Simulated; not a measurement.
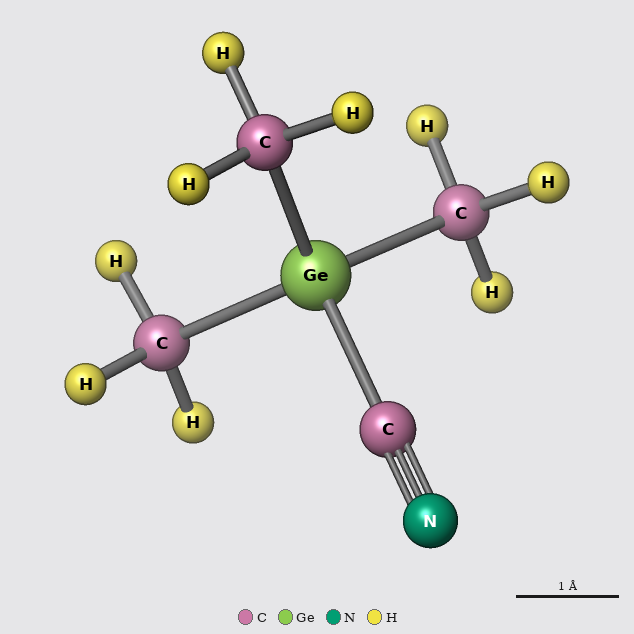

The structure as it stands in the input.

Input:

```yaml
crystal:
  periodic: [false, false, false]
  atoms:
    - {symbol: C, position_ang: [-0.966030, -0.424596, 1.592760]}
    - {symbol: Ge, position_ang: [-0.015875, 0.156046, -0.002889]}
    - {symbol: C, position_ang: [1.892726, -0.211362, 0.088049]}
    - {symbol: C, position_ang: [-0.828353, -0.509617, -1.640802]}
    - {symbol: C, position_ang: [-0.191241, 2.094123, -0.061222]}
    - {symbol: N, position_ang: [-0.295066, 3.241259, -0.095624]}
    - {symbol: H, position_ang: [-0.905359, -1.510469, 1.685799]}
    - {symbol: H, position_ang: [-2.016128, -0.136166, 1.535900]}
    - {symbol: H, position_ang: [-0.527044, 0.028118, 2.482406]}
    - {symbol: H, position_ang: [2.399956, 0.193543, -0.788247]}
    - {symbol: H, position_ang: [2.061426, -1.289195, 0.123810]}
    - {symbol: H, position_ang: [2.324620, 0.240445, 0.981618]}
    - {symbol: H, position_ang: [-0.314921, -0.102550, -2.512471]}
    - {symbol: H, position_ang: [-0.761649, -1.598679, -1.671641]}
    - {symbol: H, position_ang: [-1.879063, -0.221701, -1.688144]}
basis:
  gaussian: {orbitals: def2-SVP}
hamiltonian: {xc: {name: r2SCAN}, dispersion: d3bjatm}
md: {timestep: 1 fs, n_steps: 30, ensemble: nvt_nose_hoover, temperature: 1000, initial_velocities: maxwell_boltzmann, seed: 725}
```

It was started with:

```sh
dft run in.yaml --threads 2 --pin off --events-out ev --progress --plain --max-ram 32768MiB --backend cpu
```

Output (its end):

```
mean field -62287.04542023 eV, -2289.0066995177 hartree, gradient 1.3e-5 eV, S^2 0.000000; 1 other end points of the search recorded, 0 dependent functions left out
the calculation of the forces begins
reference -62287.04543108 eV, -2289.0066999165 hartree; 36, 36 occupied and 111, 111 virtual orbitals, 1677 factors
md step    30: t =    30.00 fs  T =   317.6 K  F+E_penalty+E_count = -62287.14730428 eV  E_kin = 0.533715 eV  conserved = -62286.64718314 eV  (30 SCF iters, 3 dispersion substeps)
Total energy: -62287.14731513 eV, -2289.0104440863 hartree
Atom 0 at    -0.920853    -0.345227     1.707081 Å, force    -1.786680     3.704470    -1.106303 eV/Å
Atom 1 at    -0.049120     0.172075     0.065346 Å, force    -0.108666    -0.581156    -1.394565 eV/Å
Atom 2 at     1.801915    -0.395105    -0.078102 Å, force     0.552279    -3.039485    -0.192183 eV/Å
Atom 3 at    -0.591790    -0.460194    -1.854485 Å, force     0.988731    -0.424852     0.751396 eV/Å
Atom 4 at    -0.200099     2.102458     0.053424 Å, force     0.256034    -0.725847    -0.411454 eV/Å
Atom 5 at    -0.355090     3.219481    -0.216137 Å, force    -0.093925     0.840507     0.066984 eV/Å
Atom 6 at    -0.755508    -1.320066     1.838844 Å, force     0.969549    -4.477010     1.033698 eV/Å
Atom 7 at    -2.013410    -0.239475     1.627080 Å, force    -0.072508     0.095391    -0.201215 eV/Å
Atom 8 at    -0.653886     0.271462     2.562162 Å, force     0.549992     0.109416     0.194676 eV/Å
Atom 9 at     2.204688     0.227412    -0.855321 Å, force     0.258373     0.094999    -1.381238 eV/Å
Atom 10 at     1.919221    -1.628060    -0.363210 Å, force    -0.440394     3.560762     0.662798 eV/Å
Atom 11 at     2.532077    -0.172156     0.692844 Å, force    -0.066965    -0.148970     1.031547 eV/Å
Atom 12 at    -0.389580     0.331526    -2.584255 Å, force    -0.279331     0.470646     0.127397 eV/Å
Atom 13 at     0.156276    -1.238957    -2.153508 Å, force    -0.257009     0.272309     0.550362 eV/Å
Atom 14 at    -1.558023    -0.925215    -2.059888 Å, force    -0.469482     0.248820     0.268100 eV/Å
Dipole moment:     0.093688    -0.870835     0.116966 e Å
```

Self-consistency was reached.

Run time: the run behind this (15 atoms in its input) needed 3.6 min of wall time on 2 threads (processor not recorded). The program was a development build.
